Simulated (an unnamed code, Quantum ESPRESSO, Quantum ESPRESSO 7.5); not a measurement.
## Conductance against width: a Ga chain with one bond drawn out

Wanted: T at the Fermi level along a series, and its decay constant, for a Ga chain with one bond drawn out.

Program: Quantum ESPRESSO 7.5. Level of theory: plane-wave DFT, PBE, GBRV ultrasoft pseudopotentials (cross-check by the unnamed code with PAW datasets). Results are calculated unless marked as measured.

### Step 1. Set-up

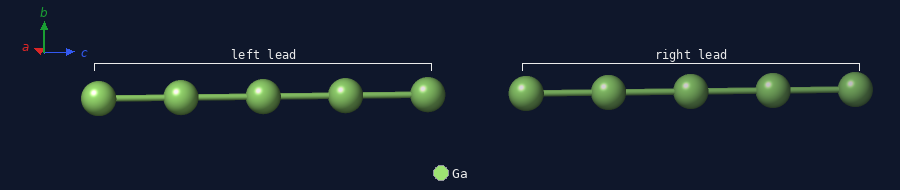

The starting structure, seen from the side, with the c axis across the page (gallium green).

The cell holds 10 atoms: 10 Ga. Its edges and angles: a = 7.500 Å, b = 7.500 Å, c = 26.000 Å, α = 90.0°, β = 90.0°, γ = 90.0°. Regions: left lead, 5 atoms (5 Ga); right lead, 5 atoms (5 Ga). Vacuum lies along a and b. The structure is stacked along c, and the current runs across the ab planes.

### Step 2. Self-consistent run, 0.5 Å

One periodic cell holds a stretch of lead, the junction and more lead; the atoms stay as built.

j0.scf.in

```
&control
  prefix = 'j0.scf'
  outdir = './out'
  pseudo_dir = './pseudo'
  calculation = 'scf'
  tprnfor = .true.
/
&system
  ibrav = 0
  nat = 10
  ntyp = 1
  ecutwfc = 34
  ecutrho = 170
  occupations = 'smearing'
  smearing = 'mv'
  degauss = 0.01
/
&electrons
  conv_thr = 1e-07
  mixing_beta = 0.25
  electron_maxstep = 120
  mixing_mode = 'local-TF'
/
ATOMIC_SPECIES
  Ga  69.7230  ga_pbe_v1.4.uspp.F.UPF
CELL_PARAMETERS angstrom
  7.50000000000000 0.00000000000000 0.00000000000000
  0.00000000000000 7.50000000000000 0.00000000000000
  0.00000000000000 0.00000000000000 26.00000000000000
ATOMIC_POSITIONS crystal
  Ga  0.500000000000 0.500000000000 0.000000000000
  Ga  0.500000000000 0.500000000000 0.098076923077
  Ga  0.500000000000 0.500000000000 0.196153846154
  Ga  0.500000000000 0.500000000000 0.294230769231
  Ga  0.500000000000 0.500000000000 0.392307692308
  Ga  0.500000000000 0.500000000000 0.509615384615
  Ga  0.500000000000 0.500000000000 0.607692307692
  Ga  0.500000000000 0.500000000000 0.705769230769
  Ga  0.500000000000 0.500000000000 0.803846153846
  Ga  0.500000000000 0.500000000000 0.901923076923
K_POINTS automatic
  1 1 3 0 0 0
```

Started as:

```console
$ OMP_NUM_THREADS=1 mpirun -n 4 pw.x -nk 1 -in j0.scf.in > j0.scf.out
```

What it wrote:

```text
Program PWSCF v.7.5 starts
[citation notice left out]

     Parallel version (MPI & OpenMP), running on       4 processor cores
     Number of MPI processes:                 4
     Threads/MPI process:                     1

     MPI processes distributed on     1 nodes
[...]
Current dimensions of program PWSCF are:
     Max number of different atomic species (ntypx) = 10
     Max number of k-points (npk) =  40000
     Max angular momentum in pseudopotentials (lmaxx) =  4
     Message from routine setup:
     using ibrav=0 with symmetry is DISCOURAGED, use correct ibrav instead

     R & G space division:  proc/nbgrp/npool/nimage =       4
     Subspace diagonalization in iterative solution of the eigenvalue problem:
     a serial algorithm will be used

     Parallelization info
     --------------------
     sticks:   dense  smooth     PW     G-vecs:    dense   smooth      PW
     Min         677     544    138                92335    66118    8434
     Max         678     545    139                92354    66129    8445
     Sum        2709    2177    553               369367   264495   33755

     Using Slab Decomposition

     bravais-lattice index     =            0
     lattice parameter (alat)  =      14.1729  a.u.
     unit-cell volume          =    9869.4392 (a.u.)^3
     number of atoms/cell      =           10
     number of atomic types    =            1
     number of electrons       =       190.00
     number of Kohn-Sham states=          114
     kinetic-energy cutoff     =      34.0000  Ry
     charge density cutoff     =     170.0000  Ry
     scf convergence threshold =      1.0E-07
     mixing beta               =       0.2500
     number of iterations used =            8  local-TF  mixing
     Exchange-correlation=  SLA  PW   PBX  PBC
                           (   1   4   3   4   0   0   0)

     celldm(1)=  14.172946  celldm(2)=   0.000000  celldm(3)=   0.000000
     celldm(4)=   0.000000  celldm(5)=   0.000000  celldm(6)=   0.000000

     crystal axes: (cart. coord. in units of alat)
               a(1) = (   1.000000   0.000000   0.000000 )
               a(2) = (   0.000000   1.000000   0.000000 )
               a(3) = (   0.000000   0.000000   3.466667 )

     reciprocal axes: (cart. coord. in units 2 pi/alat)
               b(1) = (  1.000000  0.000000  0.000000 )
               b(2) = (  0.000000  1.000000  0.000000 )
               b(3) = (  0.000000  0.000000  0.288462 )

     PseudoPot. # 1 for Ga read from file:
     ./pseudo/ga_pbe_v1.4.uspp.F.UPF
     Pseudo is Ultrasoft + core correction, Zval = 19.0
     Generated by new atomic code, or converted to UPF format
     Using radial grid of  871 points,  6 beta functions with:
                l(1) =   0
                l(2) =   0
                l(3) =   1
                l(4) =   1
                l(5) =   2
                l(6) =   2
     Q(r) pseudized with  8 coefficients,  rinner =    1.250   1.250   1.250
                                                       1.250   1.250

     atomic species   valence    mass     pseudopotential
     Ga               19.00    69.72300     Ga( 1.00)

      8 Sym. Ops. (no inversion) found

   Cartesian axes

     site n.     atom                  positions (alat units)
         1        Ga     tau(   1) = (   0.5000000   0.5000000   0.0000000  )
         2        Ga     tau(   2) = (   0.5000000   0.5000000   0.3400000  )
         3        Ga     tau(   3) = (   0.5000000   0.5000000   0.6800000  )
         4        Ga     tau(   4) = (   0.5000000   0.5000000   1.0200000  )
         5        Ga     tau(   5) = (   0.5000000   0.5000000   1.3600000  )
         6        Ga     tau(   6) = (   0.5000000   0.5000000   1.7666667  )
         7        Ga     tau(   7) = (   0.5000000   0.5000000   2.1066667  )
         8        Ga     tau(   8) = (   0.5000000   0.5000000   2.4466667  )
         9        Ga     tau(   9) = (   0.5000000   0.5000000   2.7866667  )
        10        Ga     tau(  10) = (   0.5000000   0.5000000   3.1266667  )

     number of k points=     2  Marzari-Vanderbilt smearing, width (Ry)=  0.0100
                       cart. coord. in units 2pi/alat
        k(    1) = (   0.0000000   0.0000000   0.0000000), wk =   0.6666667
        k(    2) = (   0.0000000   0.0000000   0.0961538), wk =   1.3333333

     Dense  grid:   369367 G-vectors     FFT dimensions: (  60,  60, 216)

     Smooth grid:   264495 G-vectors     FFT dimensions: (  54,  54, 192)

     Estimated max dynamical RAM per process >     420.65 MB

     Estimated total dynamical RAM >       1.64 GB

     Initial potential from superposition of free atoms

     starting charge     180.0000, renormalised to     190.0000

     negative rho (up, down):  5.796E-03 0.000E+00
     Starting wfcs are  120 randomized atomic wfcs

     total cpu time spent up to now is        2.6 secs

     per-process dynamical memory:   126.9 Mb

     Self-consistent Calculation

     iteration #  1     ecut=    34.00 Ry     beta= 0.25
     Davidson diagonalization with overlap
     ethr =  1.00E-02,  avg # of iterations =  7.0

     negative rho (up, down):  2.844E-01 0.000E+00

     total cpu time spent up to now is       12.6 secs

     total energy              =   -4142.62488813 Ry
     estimated scf accuracy    <     206.28014990 Ry

     iteration #  2     ecut=    34.00 Ry     beta= 0.25
[...]
negative rho (up, down):  4.274E-01 0.000E+00

[...]
total energy              =   -4152.77342819 Ry
     estimated scf accuracy    <      18.98342483 Ry

     iteration #  3     ecut=    34.00 Ry     beta= 0.25
[...]
negative rho (up, down):  5.977E-01 0.000E+00

[...]
total energy              =   -4152.02928903 Ry
     estimated scf accuracy    <       5.47826622 Ry

     iteration #  4     ecut=    34.00 Ry     beta= 0.25
[...]
negative rho (up, down):  6.543E-01 0.000E+00

[...]
total energy              =   -4152.31947836 Ry
     estimated scf accuracy    <       0.81762653 Ry

     iteration #  5     ecut=    34.00 Ry     beta= 0.25
[...]
negative rho (up, down):  5.956E-01 0.000E+00

[...]
total energy              =   -4152.47011331 Ry
     estimated scf accuracy    <       0.28168755 Ry

     iteration #  6     ecut=    34.00 Ry     beta= 0.25
[...]
negative rho (up, down):  4.161E-01 0.000E+00

[...]
total energy              =   -4152.39124641 Ry
     estimated scf accuracy    <       0.14279001 Ry

     iteration #  7     ecut=    34.00 Ry     beta= 0.25
[...]
negative rho (up, down):  4.363E-01 0.000E+00

[...]
total energy              =   -4152.40683224 Ry
     estimated scf accuracy    <       0.01617481 Ry

     iteration #  8     ecut=    34.00 Ry     beta= 0.25
[...]
negative rho (up, down):  1.278E-01 0.000E+00

[...]
total energy              =   -4152.39191622 Ry
     estimated scf accuracy    <       0.01778870 Ry

     iteration #  9     ecut=    34.00 Ry     beta= 0.25
[...]
negative rho (up, down):  4.073E-02 0.000E+00

[...]
total energy              =   -4152.38862765 Ry
     estimated scf accuracy    <       0.01990673 Ry

     iteration # 10     ecut=    34.00 Ry     beta= 0.25
[...]
negative rho (up, down):  2.486E-02 0.000E+00

[...]
total energy              =   -4152.38937154 Ry
     estimated scf accuracy    <       0.00236242 Ry

     iteration # 11     ecut=    34.00 Ry     beta= 0.25
[...]
negative rho (up, down):  2.505E-03 0.000E+00

[...]
total energy              =   -4152.38844420 Ry
     estimated scf accuracy    <       0.00182179 Ry

     iteration # 12     ecut=    34.00 Ry     beta= 0.25
[...]
negative rho (up, down):  8.859E-04 0.000E+00

[...]
total energy              =   -4152.38865814 Ry
     estimated scf accuracy    <       0.00018969 Ry

     iteration # 13     ecut=    34.00 Ry     beta= 0.25
[...]
negative rho (up, down):  2.188E-04 0.000E+00

[...]
total energy              =   -4152.38866660 Ry
     estimated scf accuracy    <       0.00002174 Ry

     iteration # 14     ecut=    34.00 Ry     beta= 0.25
[...]
negative rho (up, down):  1.524E-04 0.000E+00

[...]
total energy              =   -4152.38866996 Ry
     estimated scf accuracy    <       0.00000209 Ry

     iteration # 15     ecut=    34.00 Ry     beta= 0.25
[...]
negative rho (up, down):  1.651E-04 0.000E+00

[...]
total energy              =   -4152.38867012 Ry
     estimated scf accuracy    <       0.00000129 Ry

     iteration # 16     ecut=    34.00 Ry     beta= 0.25
[...]
negative rho (up, down):  1.710E-04 0.000E+00

[...]
total energy              =   -4152.38867044 Ry
     estimated scf accuracy    <       0.00000051 Ry

     iteration # 17     ecut=    34.00 Ry     beta= 0.25
[...]
negative rho (up, down):  1.609E-04 0.000E+00

[...]
End of self-consistent calculation

          k = 0.0000 0.0000 0.0000 ( 33067 PWs)   bands (ev):

   -96.7574 -96.7574 -96.7573 -96.7573 -96.6945 -96.6939 -96.5626 -96.5626
   -96.5619 -96.5619 -96.5413 -96.5413 -96.5412 -96.5412 -96.5075 -96.5075
   -96.5073 -96.5073 -96.5055 -96.4970 -96.4950 -96.4950 -96.4949 -96.4949
   -96.4809 -96.4804 -96.4655 -96.4653 -96.4398 -96.4397 -17.2173 -17.1665
   -17.1654 -17.0862 -17.0862 -17.0821 -17.0821 -17.0801 -17.0801 -17.0526
   -17.0493 -17.0493 -16.9742 -16.9704 -16.9704 -16.9204 -16.9204 -16.8945
   -16.8944 -16.8778 -16.8777 -16.8774 -16.8774 -16.8593 -16.8592 -16.8584
   -16.8562 -16.8561 -16.8353 -16.8353 -16.8288 -16.8287 -16.8287 -16.8286
   -16.8054 -16.8054 -16.8054 -16.8053 -16.7930 -16.7930 -16.7747 -16.7471
   -16.7471 -16.6938 -16.6938 -16.6847 -16.6847 -16.6729 -16.5904 -16.5580
    -9.0551  -8.8784  -8.7859  -8.2922  -8.0603  -7.1968  -6.8997  -5.6102
    -5.2913  -3.5683  -3.1710  -1.9848  -1.9848  -1.7736  -1.7736  -1.7263
    -1.7263  -1.1310  -1.1310  -0.9814  -0.9721  -0.9721  -0.6815  -0.0234
    -0.0234   0.1686   0.1686   0.8533   1.0767   1.0996   1.3810   1.3811
     1.7163   1.7575

          k = 0.0000 0.0000 0.0962 ( 33055 PWs)   bands (ev):

   -96.7574 -96.7574 -96.7573 -96.7573 -96.6945 -96.6939 -96.5626 -96.5626
   -96.5619 -96.5619 -96.5413 -96.5413 -96.5412 -96.5412 -96.5075 -96.5075
   -96.5073 -96.5073 -96.5055 -96.4970 -96.4950 -96.4950 -96.4949 -96.4949
   -96.4809 -96.4804 -96.4654 -96.4653 -96.4398 -96.4397 -17.2128 -17.1902
   -17.1385 -17.0862 -17.0862 -17.0821 -17.0821 -17.0801 -17.0801 -17.0680
   -17.0493 -17.0493 -16.9703 -16.9703 -16.9597 -16.9209 -16.9209 -16.8945
   -16.8944 -16.8778 -16.8777 -16.8763 -16.8763 -16.8704 -16.8593 -16.8592
   -16.8562 -16.8561 -16.8367 -16.8367 -16.8288 -16.8287 -16.8287 -16.8286
   -16.8054 -16.8054 -16.8054 -16.8053 -16.7920 -16.7920 -16.7667 -16.7476
   -16.7476 -16.6934 -16.6934 -16.6849 -16.6849 -16.6768 -16.5883 -16.5589
    -9.0413  -8.9401  -8.6868  -8.4328  -7.8797  -7.4482  -6.5941  -6.0096
    -4.8338  -4.1023  -2.5770  -1.9616  -1.9616  -1.8758  -1.8758  -1.7106
    -1.5792  -1.5792  -1.3285  -1.3285  -0.7322  -0.7322  -0.3319  -0.3319
     0.0952   0.5117   0.5117   0.8644   0.9726   1.0232   1.0232   1.1184
     1.2579   1.4784

     the Fermi energy is    -1.7658 ev

!    total energy              =   -4152.38867051 Ry
     estimated scf accuracy    <       0.00000007 Ry
     smearing contrib. (-TS)   =       0.00151266 Ry
     internal energy E=F+TS    =   -4152.39018316 Ry

     The total energy is F=E-TS. E is the sum of the following terms:
     one-electron contribution =   -6245.68766353 Ry
     hartree contribution      =    3108.59146280 Ry
     xc contribution           =    -483.34587406 Ry
     ewald contribution        =    -531.94810837 Ry

     convergence has been achieved in  17 iterations

     negative rho (up, down):  1.609E-04 0.000E+00

     Forces acting on atoms (cartesian axes, Ry/au):

     atom    1 type  1   force =     0.00000000    0.00000000    0.00024914
     atom    2 type  1   force =     0.00000000    0.00000000    0.00066825
     atom    3 type  1   force =     0.00000000    0.00000000   -0.00076762
     atom    4 type  1   force =     0.00000000    0.00000000   -0.01599244
     atom    5 type  1   force =     0.00000000    0.00000000    0.02228217
     atom    6 type  1   force =     0.00000000    0.00000000   -0.02230632
     atom    7 type  1   force =     0.00000000    0.00000000    0.01594239
     atom    8 type  1   force =     0.00000000    0.00000000    0.00077316
     atom    9 type  1   force =     0.00000000    0.00000000   -0.00066259
     atom   10 type  1   force =     0.00000000    0.00000000   -0.00018614

     Total force =     0.038809     Total SCF correction =     0.001204

[...]
=------------------------------------------------------------------------------=
   JOB DONE.
=------------------------------------------------------------------------------=
```

Wall time 2.1 min (4 MPI ranks of Arm Neoverse V1, shared host); peak memory 1.7 GiB.

Numbers from this step:

| Property | Result |
| --- | --- |
| free energy | -56496.1260 eV |
| Fermi energy | -1.766 eV |

The run needed 17 iterations to bring the estimated error under 1e-07 Ry; the largest force on any atom, held or free, is 0.57 eV/Å.

(Part 1 of 5 ends here.)

[Logs are printed without paths, hosts, clocks, repeated set-up lines and the standing remarks that a program may print on its own settings, such as how far it seeks lower states.]

[Hosts, paths, dates, database ids (printed as entryN), source tags and the programs' standing remarks are cut or masked in the printed files.]

[Maps of the electrostatic potential energy from the unnamed code leave out the sawtooth potential of an applied field or a dipole correction, so their vacuum need not be flat; planar profiles and work functions include it.]
